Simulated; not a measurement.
# Molecular dynamics, with input and output: SiNH3F2 (part 1 of 5)

SiNH3F2, computed with RKS LDA/def2-SVP.

It belongs to a series of runs on one base structure; here: dynamics from the highest image of the converged band. Figures and captions count atoms from 1; the log counts them from 0 in places.

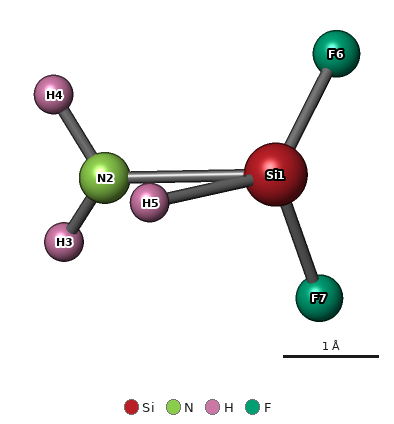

Fig. 1: The input geometry (ball-and-stick view, seen on its broad side; atoms are numbered from 1 in the order of the input). Bond lengths as drawn: F–Si 1.63 Å, H–N 1.03 to 1.04 Å, H–Si 1.63 Å and N–Si 1.85 Å.

### The input
```yaml
crystal:
  periodic: [false, false, false]
  atoms:
    - { symbol: Si, position_ang: [0.2897, 0.094148, -0.230257] }
    - { symbol: "N", position_ang: [0.94513, -0.074843, 1.492437] }
    - { symbol: H, position_ang: [0.582406, -0.748823, 2.19152] }
    - { symbol: H, position_ang: [1.381693, 0.748432, 1.936276] }
    - { symbol: H, position_ang: [1.750082, -0.360761, 0.337012] }
    - { symbol: F, position_ang: [-0.599603, 1.456564, -0.254627] }
    - { symbol: F, position_ang: [-0.798211, -1.114718, -0.172963] }
basis:
  gaussian: { orbitals: def2-SVP }
hamiltonian:
  xc: lda
md:
  timestep: 0.5
  n_steps: 200
  ensemble: nve
  temperature: 100.0
  initial_velocities: maxwell_boltzmann
  seed: 8442
```

Launch command:
```bash
dft run input.yaml --threads 1 --pin off --max-ram 2048MiB --backend cpu --events-out ev --progress --plain --runs-dir out
```

### Log
```
Engine: dft, aarch64-unknown-linux-gnu
Functional definition: SPW92
  exchange = slater_x
  correlation = pw_c
838 factors; their error is unknown
mean field evaluation 1: about -14755.8320 eV, gradient 7.0e1 eV
mean field evaluation 2: about -14717.7377 eV, gradient 1.3e2 eV
mean field evaluation 4: about -14764.3302 eV, gradient 1.8e1 eV
mean field evaluation 8: about -14765.0488 eV, gradient 5.9e-2 eV
mean field evaluation 16: about -14764.9901 eV, gradient 5.9e-5 eV
mean field -14764.99010069 eV, -542.6033781306 hartree, gradient 5.9e-5 eV, S^2 0.000000; 0 other end points of the search recorded, 0 dependent functions left out
the calculation of the forces begins
reference -14764.99012942 eV, -542.6033791866 hartree; 21, 21 occupied and 54, 54 virtual orbitals, 838 factors
md step     0: t =     0.00 fs  T =   100.0 K  F+E_penalty+E_count = -14764.99010069 eV  E_kin = 0.064630 eV  conserved = -14764.92547069 eV  (27 SCF iters)
these checks for a lower state are left out or cut short: starts, cluster_reference, orbital_swaps, neighbouring_geometries, increment
838 factors; their error is unknown
mean field -14764.98766482 eV, -542.6032886139 hartree, gradient 1.9e-5 eV, S^2 0.000000; 0 other end points of the search recorded, 0 dependent functions left out
the calculation of the forces begins
reference -14764.98769358 eV, -542.6032896711 hartree; 21, 21 occupied and 54, 54 virtual orbitals, 838 factors
md step     1: t =     0.50 fs  T =    96.4 K  F+E_penalty+E_count = -14764.98766482 eV  E_kin = 0.062272 eV  conserved = -14764.92539279 eV  (30 SCF iters)
[... from here on the SCF iterations and repeated set-up lines of each step are left out, up to the last step ...]
md step     2: t =     1.00 fs  T =    86.8 K  F+E_penalty+E_count = -14764.98134951 eV  E_kin = 0.056111 eV  conserved = -14764.92523885 eV  (31 SCF iters)
md step     3: t =     1.50 fs  T =    74.9 K  F+E_penalty+E_count = -14764.97350584 eV  E_kin = 0.048437 eV  conserved = -14764.92506846 eV  (31 SCF iters)
md step     4: t =     2.00 fs  T =    64.8 K  F+E_penalty+E_count = -14764.96678590 eV  E_kin = 0.041852 eV  conserved = -14764.92493360 eV  (31 SCF iters)
md step     5: t =     2.50 fs  T =    59.5 K  F+E_penalty+E_count = -14764.96331172 eV  E_kin = 0.038444 eV  conserved = -14764.92486778 eV  (31 SCF iters)
md step     6: t =     3.00 fs  T =    60.7 K  F+E_penalty+E_count = -14764.96412505 eV  E_kin = 0.039241 eV  conserved = -14764.92488434 eV  (30 SCF iters)
md step     7: t =     3.50 fs  T =    68.1 K  F+E_penalty+E_count = -14764.96896649 eV  E_kin = 0.043990 eV  conserved = -14764.92497640 eV  (30 SCF iters)
md step     8: t =     4.00 fs  T =    79.3 K  F+E_penalty+E_count = -14764.97639324 eV  E_kin = 0.051277 eV  conserved = -14764.92511624 eV  (30 SCF iters)
md step     9: t =     4.50 fs  T =    91.3 K  F+E_penalty+E_count = -14764.98423936 eV  E_kin = 0.058983 eV  conserved = -14764.92525592 eV  (30 SCF iters)
md step    10: t =     5.00 fs  T =   100.7 K  F+E_penalty+E_count = -14764.99039016 eV  E_kin = 0.065055 eV  conserved = -14764.92533524 eV  (30 SCF iters)
md step    11: t =     5.50 fs  T =   105.9 K  F+E_penalty+E_count = -14764.99372460 eV  E_kin = 0.068422 eV  conserved = -14764.92530232 eV  (30 SCF iters)
md step    12: t =     6.00 fs  T =   107.9 K  F+E_penalty+E_count = -14764.99489007 eV  E_kin = 0.069745 eV  conserved = -14764.92514545 eV  (30 SCF iters)
md step    13: t =     6.50 fs  T =   110.7 K  F+E_penalty+E_count = -14764.99643099 eV  E_kin = 0.071514 eV  conserved = -14764.92491729 eV  (30 SCF iters)
md step    14: t =     7.00 fs  T =   119.5 K  F+E_penalty+E_count = -14765.00194023 eV  E_kin = 0.077218 eV  conserved = -14764.92472225 eV  (30 SCF iters)
md step    15: t =     7.50 fs  T =   139.0 K  F+E_penalty+E_count = -14765.01446285 eV  E_kin = 0.089806 eV  conserved = -14764.92465729 eV  (29 SCF iters)
md step    16: t =     8.00 fs  T =   170.7 K  F+E_penalty+E_count = -14765.03504362 eV  E_kin = 0.110299 eV  conserved = -14764.92474429 eV  (29 SCF iters)
md step    17: t =     8.50 fs  T =   212.7 K  F+E_penalty+E_count = -14765.06240426 eV  E_kin = 0.137490 eV  conserved = -14764.92491387 eV  (29 SCF iters)
md step    18: t =     9.00 fs  T =   261.4 K  F+E_penalty+E_count = -14765.09398337 eV  E_kin = 0.168927 eV  conserved = -14764.92505611 eV  (28 SCF iters)
md step    19: t =     9.50 fs  T =   313.3 K  F+E_penalty+E_count = -14765.12760559 eV  E_kin = 0.202515 eV  conserved = -14764.92509074 eV  (30 SCF iters)
md step    20: t =    10.00 fs  T =   367.9 K  F+E_penalty+E_count = -14765.16274486 eV  E_kin = 0.237744 eV  conserved = -14764.92500067 eV  (30 SCF iters)
md step    21: t =    10.50 fs  T =   427.1 K  F+E_penalty+E_count = -14765.20083976 eV  E_kin = 0.276017 eV  conserved = -14764.92482231 eV  (31 SCF iters)
md step    22: t =    11.00 fs  T =   495.4 K  F+E_penalty+E_count = -14765.24477781 eV  E_kin = 0.320163 eV  conserved = -14764.92461459 eV  (31 SCF iters)
md step    23: t =    11.50 fs  T =   578.0 K  F+E_penalty+E_count = -14765.29799461 eV  E_kin = 0.373561 eV  conserved = -14764.92443362 eV  (30 SCF iters)
md step    24: t =    12.00 fs  T =   679.7 K  F+E_penalty+E_count = -14765.36358425 eV  E_kin = 0.439264 eV  conserved = -14764.92432055 eV  (30 SCF iters)
md step    25: t =    12.50 fs  T =   803.5 K  F+E_penalty+E_count = -14765.44363017 eV  E_kin = 0.519331 eV  conserved = -14764.92429930 eV  (30 SCF iters)
md step    26: t =    13.00 fs  T =   950.7 K  F+E_penalty+E_count = -14765.53881981 eV  E_kin = 0.614444 eV  conserved = -14764.92437559 eV  (30 SCF iters)
md step    27: t =    13.50 fs  T =  1119.9 K  F+E_penalty+E_count = -14765.64835995 eV  E_kin = 0.723823 eV  conserved = -14764.92453684 eV  (30 SCF iters)
md step    28: t =    14.00 fs  T =  1308.1 K  F+E_penalty+E_count = -14765.77020309 eV  E_kin = 0.845452 eV  conserved = -14764.92475119 eV  (30 SCF iters)
md step    29: t =    14.50 fs  T =  1511.1 K  F+E_penalty+E_count = -14765.90158401 eV  E_kin = 0.976612 eV  conserved = -14764.92497175 eV  (30 SCF iters)
md step    30: t =    15.00 fs  T =  1724.6 K  F+E_penalty+E_count = -14766.03977847 eV  E_kin = 1.114626 eV  conserved = -14764.92515209 eV  (30 SCF iters)
md step    31: t =    15.50 fs  T =  1945.8 K  F+E_penalty+E_count = -14766.18282197 eV  E_kin = 1.257547 eV  conserved = -14764.92527463 eV  (30 SCF iters)
md step    32: t =    16.00 fs  T =  2173.0 K  F+E_penalty+E_count = -14766.32975479 eV  E_kin = 1.404379 eV  conserved = -14764.92537581 eV  (29 SCF iters)
md step    33: t =    16.50 fs  T =  2405.2 K  F+E_penalty+E_count = -14766.48002730 eV  E_kin = 1.554485 eV  conserved = -14764.92554276 eV  (30 SCF iters)
md step    34: t =    17.00 fs  T =  2640.1 K  F+E_penalty+E_count = -14766.63215150 eV  E_kin = 1.706289 eV  conserved = -14764.92586239 eV  (30 SCF iters)
md step    35: t =    17.50 fs  T =  2871.7 K  F+E_penalty+E_count = -14766.78236174 eV  E_kin = 1.856010 eV  conserved = -14764.92635146 eV  (28 SCF iters)
md step    36: t =    18.00 fs  T =  3090.5 K  F+E_penalty+E_count = -14766.92430978 eV  E_kin = 1.997378 eV  conserved = -14764.92693138 eV  (28 SCF iters)
md step    37: t =    18.50 fs  T =  3284.4 K  F+E_penalty+E_count = -14767.05020273 eV  E_kin = 2.122736 eV  conserved = -14764.92746703 eV  (26 SCF iters)
md step    38: t =    19.00 fs  T =  3442.6 K  F+E_penalty+E_count = -14767.15279394 eV  E_kin = 2.224949 eV  conserved = -14764.92784444 eV  (28 SCF iters)
md step    39: t =    19.50 fs  T =  3557.3 K  F+E_penalty+E_count = -14767.22712201 eV  E_kin = 2.299106 eV  conserved = -14764.92801556 eV  (27 SCF iters)
md step    40: t =    20.00 fs  T =  3625.7 K  F+E_penalty+E_count = -14767.27128038 eV  E_kin = 2.343282 eV  conserved = -14764.92799834 eV  (27 SCF iters)
md step    41: t =    20.50 fs  T =  3649.0 K  F+E_penalty+E_count = -14767.28617885 eV  E_kin = 2.358331 eV  conserved = -14764.92784756 eV  (27 SCF iters)
md step    42: t =    21.00 fs  T =  3631.6 K  F+E_penalty+E_count = -14767.27469905 eV  E_kin = 2.347071 eV  conserved = -14764.92762818 eV  (27 SCF iters)
md step    43: t =    21.50 fs  T =  3579.3 K  F+E_penalty+E_count = -14767.24067303 eV  E_kin = 2.313276 eV  conserved = -14764.92739729 eV  (27 SCF iters)
md step    44: t =    22.00 fs  T =  3498.0 K  F+E_penalty+E_count = -14767.18797101 eV  E_kin = 2.260774 eV  conserved = -14764.92719712 eV  (27 SCF iters)
md step    45: t =    22.50 fs  T =  3392.8 K  F+E_penalty+E_count = -14767.11983490 eV  E_kin = 2.192785 eV  conserved = -14764.92705012 eV  (27 SCF iters)
md step    46: t =    23.00 fs  T =  3267.2 K  F+E_penalty+E_count = -14767.03854457 eV  E_kin = 2.111589 eV  conserved = -14764.92695549 eV  (27 SCF iters)
md step    47: t =    23.50 fs  T =  3123.3 K  F+E_penalty+E_count = -14766.94548476 eV  E_kin = 2.018602 eV  conserved = -14764.92688272 eV  (27 SCF iters)
md step    48: t =    24.00 fs  T =  2962.8 K  F+E_penalty+E_count = -14766.84165686 eV  E_kin = 1.914878 eV  conserved = -14764.92677897 eV  (27 SCF iters)
md step    49: t =    24.50 fs  T =  2788.1 K  F+E_penalty+E_count = -14766.72852843 eV  E_kin = 1.801940 eV  conserved = -14764.92658854 eV  (28 SCF iters)
md step    50: t =    25.00 fs  T =  2603.4 K  F+E_penalty+E_count = -14766.60889477 eV  E_kin = 1.682607 eV  conserved = -14764.92628760 eV  (28 SCF iters)
md step    51: t =    25.50 fs  T =  2415.7 K  F+E_penalty+E_count = -14766.48721075 eV  E_kin = 1.561292 eV  conserved = -14764.92591835 eV  (28 SCF iters)
md step    52: t =    26.00 fs  T =  2233.2 K  F+E_penalty+E_count = -14766.36891394 eV  E_kin = 1.443327 eV  conserved = -14764.92558740 eV  (29 SCF iters)
md step    53: t =    26.50 fs  T =  2063.1 K  F+E_penalty+E_count = -14766.25881853 eV  E_kin = 1.333413 eV  conserved = -14764.92540544 eV  (28 SCF iters)
md step    54: t =    27.00 fs  T =  1909.4 K  F+E_penalty+E_count = -14766.15946859 eV  E_kin = 1.234057 eV  conserved = -14764.92541121 eV  (29 SCF iters)
md step    55: t =    27.50 fs  T =  1771.7 K  F+E_penalty+E_count = -14766.07057279 eV  E_kin = 1.145029 eV  conserved = -14764.92554402 eV  (29 SCF iters)
md step    56: t =    28.00 fs  T =  1646.6 K  F+E_penalty+E_count = -14765.98990636 eV  E_kin = 1.064212 eV  conserved = -14764.92569458 eV  (28 SCF iters)
md step    57: t =    28.50 fs  T =  1530.5 K  F+E_penalty+E_count = -14765.91494966 eV  E_kin = 0.989167 eV  conserved = -14764.92578310 eV  (29 SCF iters)
md step    58: t =    29.00 fs  T =  1420.9 K  F+E_penalty+E_count = -14765.84412927 eV  E_kin = 0.918332 eV  conserved = -14764.92579680 eV  (29 SCF iters)
md step    59: t =    29.50 fs  T =  1317.2 K  F+E_penalty+E_count = -14765.77707326 eV  E_kin = 0.851297 eV  conserved = -14764.92577577 eV  (29 SCF iters)
md step    60: t =    30.00 fs  T =  1219.7 K  F+E_penalty+E_count = -14765.71405491 eV  E_kin = 0.788280 eV  conserved = -14764.92577456 eV  (28 SCF iters)
md step    61: t =    30.50 fs  T =  1128.5 K  F+E_penalty+E_count = -14765.65516747 eV  E_kin = 0.729332 eV  conserved = -14764.92583580 eV  (29 SCF iters)
md step    62: t =    31.00 fs  T =  1042.4 K  F+E_penalty+E_count = -14765.59967961 eV  E_kin = 0.673707 eV  conserved = -14764.92597260 eV  (28 SCF iters)
md step    63: t =    31.50 fs  T =   958.8 K  F+E_penalty+E_count = -14765.54583844 eV  E_kin = 0.619675 eV  conserved = -14764.92616323 eV  (29 SCF iters)
md step    64: t =    32.00 fs  T =   874.0 K  F+E_penalty+E_count = -14765.49123520 eV  E_kin = 0.564890 eV  conserved = -14764.92634566 eV  (30 SCF iters)
md step    65: t =    32.50 fs  T =   785.1 K  F+E_penalty+E_count = -14765.43379679 eV  E_kin = 0.507379 eV  conserved = -14764.92641789 eV  (30 SCF iters)
md step    66: t =    33.00 fs  T =   691.8 K  F+E_penalty+E_count = -14765.37336087 eV  E_kin = 0.447104 eV  conserved = -14764.92625714 eV  (30 SCF iters)
md step    67: t =    33.50 fs  T =   600.0 K  F+E_penalty+E_count = -14765.31351914 eV  E_kin = 0.387758 eV  conserved = -14764.92576163 eV  (29 SCF iters)
md step    68: t =    34.00 fs  T =   523.1 K  F+E_penalty+E_count = -14765.26300496 eV  E_kin = 0.338073 eV  conserved = -14764.92493215 eV  (30 SCF iters)
md step    69: t =    34.50 fs  T =   482.0 K  F+E_penalty+E_count = -14765.23546071 eV  E_kin = 0.311519 eV  conserved = -14764.92394141 eV  (29 SCF iters)
md step    70: t =    35.00 fs  T =   500.5 K  F+E_penalty+E_count = -14765.24659362 eV  E_kin = 0.323459 eV  conserved = -14764.92313492 eV  (29 SCF iters)
md step    71: t =    35.50 fs  T =   597.2 K  F+E_penalty+E_count = -14765.30886845 eV  E_kin = 0.385969 eV  conserved = -14764.92289909 eV  (29 SCF iters)
md step    72: t =    36.00 fs  T =   777.2 K  F+E_penalty+E_count = -14765.42577850 eV  E_kin = 0.502334 eV  conserved = -14764.92344419 eV  (28 SCF iters)
md step    73: t =    36.50 fs  T =  1027.7 K  F+E_penalty+E_count = -14765.58886021 eV  E_kin = 0.664203 eV  conserved = -14764.92465716 eV  (28 SCF iters)
md step    74: t =    37.00 fs  T =  1320.3 K  F+E_penalty+E_count = -14765.77949300 eV  E_kin = 0.853336 eV  conserved = -14764.92615696 eV  (28 SCF iters)
md step    75: t =    37.50 fs  T =  1620.2 K  F+E_penalty+E_count = -14765.97461539 eV  E_kin = 1.047106 eV  conserved = -14764.92750960 eV  (28 SCF iters)
md step    76: t =    38.00 fs  T =  1895.1 K  F+E_penalty+E_count = -14766.15324172 eV  E_kin = 1.224815 eV  conserved = -14764.92842669 eV  (26 SCF iters)
md step    77: t =    38.50 fs  T =  2122.9 K  F+E_penalty+E_count = -14766.30085587 eV  E_kin = 1.372023 eV  conserved = -14764.92883290 eV  (28 SCF iters)
md step    78: t =    39.00 fs  T =  2292.9 K  F+E_penalty+E_count = -14766.41067222 eV  E_kin = 1.481869 eV  conserved = -14764.92880279 eV  (28 SCF iters)
md step    79: t =    39.50 fs  T =  2404.6 K  F+E_penalty+E_count = -14766.48254733 eV  E_kin = 1.554063 eV  conserved = -14764.92848455 eV  (28 SCF iters)
md step    80: t =    40.00 fs  T =  2464.4 K  F+E_penalty+E_count = -14766.52079164 eV  E_kin = 1.592766 eV  conserved = -14764.92802588 eV  (28 SCF iters)
md step    81: t =    40.50 fs  T =  2482.4 K  F+E_penalty+E_count = -14766.53192449 eV  E_kin = 1.604380 eV  conserved = -14764.92754403 eV  (28 SCF iters)
md step    82: t =    41.00 fs  T =  2469.1 K  F+E_penalty+E_count = -14766.52287907 eV  E_kin = 1.595763 eV  conserved = -14764.92711581 eV  (28 SCF iters)
md step    83: t =    41.50 fs  T =  2434.0 K  F+E_penalty+E_count = -14766.49983812 eV  E_kin = 1.573064 eV  conserved = -14764.92677433 eV  (29 SCF iters)
md step    84: t =    42.00 fs  T =  2384.7 K  F+E_penalty+E_count = -14766.46774360 eV  E_kin = 1.541232 eV  conserved = -14764.92651173 eV  (29 SCF iters)
md step    85: t =    42.50 fs  T =  2327.3 K  F+E_penalty+E_count = -14766.43043630 eV  E_kin = 1.504148 eV  conserved = -14764.92628859 eV  (29 SCF iters)
md step    86: t =    43.00 fs  T =  2267.1 K  F+E_penalty+E_count = -14766.39125311 eV  E_kin = 1.465196 eV  conserved = -14764.92605738 eV  (28 SCF iters)
md step    87: t =    43.50 fs  T =  2209.4 K  F+E_penalty+E_count = -14766.35371998 eV  E_kin = 1.427925 eV  conserved = -14764.92579502 eV  (28 SCF iters)
md step    88: t =    44.00 fs  T =  2160.5 K  F+E_penalty+E_count = -14766.32185815 eV  E_kin = 1.396330 eV  conserved = -14764.92552790 eV  (28 SCF iters)
md step    89: t =    44.50 fs  T =  2126.6 K  F+E_penalty+E_count = -14766.29974202 eV  E_kin = 1.374415 eV  conserved = -14764.92532681 eV  (28 SCF iters)
md step    90: t =    45.00 fs  T =  2112.3 K  F+E_penalty+E_count = -14766.29042020 eV  E_kin = 1.365160 eV  conserved = -14764.92526055 eV  (27 SCF iters)
md step    91: t =    45.50 fs  T =  2119.1 K  F+E_penalty+E_count = -14766.29489538 eV  E_kin = 1.369555 eV  conserved = -14764.92534037 eV  (27 SCF iters)
md step    92: t =    46.00 fs  T =  2145.2 K  F+E_penalty+E_count = -14766.31196950 eV  E_kin = 1.386463 eV  conserved = -14764.92550627 eV  (28 SCF iters)
md step    93: t =    46.50 fs  T =  2187.0 K  F+E_penalty+E_count = -14766.33914185 eV  E_kin = 1.413470 eV  conserved = -14764.92567140 eV  (27 SCF iters)
md step    94: t =    47.00 fs  T =  2240.6 K  F+E_penalty+E_count = -14766.37391204 eV  E_kin = 1.448130 eV  conserved = -14764.92578236 eV  (27 SCF iters)
md step    95: t =    47.50 fs  T =  2303.5 K  F+E_penalty+E_count = -14766.41460980 eV  E_kin = 1.488767 eV  conserved = -14764.92584285 eV  (27 SCF iters)
md step    96: t =    48.00 fs  T =  2374.3 K  F+E_penalty+E_count = -14766.46038008 eV  E_kin = 1.534487 eV  conserved = -14764.92589323 eV  (28 SCF iters)
md step    97: t =    48.50 fs  T =  2451.8 K  F+E_penalty+E_count = -14766.51058311 eV  E_kin = 1.584603 eV  conserved = -14764.92598016 eV  (28 SCF iters)
md step    98: t =    49.00 fs  T =  2534.3 K  F+E_penalty+E_count = -14766.56407013 eV  E_kin = 1.637932 eV  conserved = -14764.92613812 eV  (28 SCF iters)
md step    99: t =    49.50 fs  T =  2618.3 K  F+E_penalty+E_count = -14766.61861595 eV  E_kin = 1.692227 eV  conserved = -14764.92638913 eV  (27 SCF iters)
md step   100: t =    50.00 fs  T =  2698.1 K  F+E_penalty+E_count = -14766.67054144 eV  E_kin = 1.743794 eV  conserved = -14764.92674754 eV  (28 SCF iters)
md step   101: t =    50.50 fs  T =  2765.4 K  F+E_penalty+E_count = -14766.71449042 eV  E_kin = 1.787276 eV  conserved = -14764.92721485 eV  (27 SCF iters)
md step   102: t =    51.00 fs  T =  2809.3 K  F+E_penalty+E_count = -14766.74343351 eV  E_kin = 1.815671 eV  conserved = -14764.92776287 eV  (27 SCF iters)
md step   103: t =    51.50 fs  T =  2817.3 K  F+E_penalty+E_count = -14766.74911201 eV  E_kin = 1.820791 eV  conserved = -14764.92832144 eV  (28 SCF iters)
md step   104: t =    52.00 fs  T =  2776.4 K  F+E_penalty+E_count = -14766.72314194 eV  E_kin = 1.794374 eV  conserved = -14764.92876776 eV  (28 SCF iters)
md step   105: t =    52.50 fs  T =  2676.7 K  F+E_penalty+E_count = -14766.65888975 eV  E_kin = 1.729950 eV  conserved = -14764.92893994 eV  (28 SCF iters)
md step   106: t =    53.00 fs  T =  2514.6 K  F+E_penalty+E_count = -14766.55388382 eV  E_kin = 1.625200 eV  conserved = -14764.92868403 eV  (28 SCF iters)
md step   107: t =    53.50 fs  T =  2296.3 K  F+E_penalty+E_count = -14766.41204804 eV  E_kin = 1.484117 eV  conserved = -14764.92793145 eV  (28 SCF iters)
md step   108: t =    54.00 fs  T =  2039.1 K  F+E_penalty+E_count = -14766.24465807 eV  E_kin = 1.317888 eV  conserved = -14764.92677013 eV  (29 SCF iters)
md step   109: t =    54.50 fs  T =  1769.3 K  F+E_penalty+E_count = -14766.06898433 eV  E_kin = 1.143515 eV  conserved = -14764.92546927 eV  (28 SCF iters)
md step   110: t =    55.00 fs  T =  1516.3 K  F+E_penalty+E_count = -14765.90436572 eV  E_kin = 0.979972 eV  conserved = -14764.92439413 eV  (29 SCF iters)
md step   111: t =    55.50 fs  T =  1304.4 K  F+E_penalty+E_count = -14765.76689157 eV  E_kin = 0.843043 eV  conserved = -14764.92384841 eV  (29 SCF iters)
md step   112: t =    56.00 fs  T =  1146.6 K  F+E_penalty+E_count = -14765.66494118 eV  E_kin = 0.741019 eV  conserved = -14764.92392194 eV  (30 SCF iters)
md step   113: t =    56.50 fs  T =  1041.7 K  F+E_penalty+E_count = -14765.59772886 eV  E_kin = 0.673271 eV  conserved = -14764.92445789 eV  (29 SCF iters)
md step   114: t =    57.00 fs  T =   978.2 K  F+E_penalty+E_count = -14765.55738917 eV  E_kin = 0.632228 eV  conserved = -14764.92516091 eV  (30 SCF iters)
```

Run time: the LDA/def2-SVP dynamics run behind this (7 atoms in its input) took 3.8 min of wall time on one thread of Arm Neoverse V1, with a peak memory of 0.12 GiB. The host was shared, so the time is rough. The program was a development build.
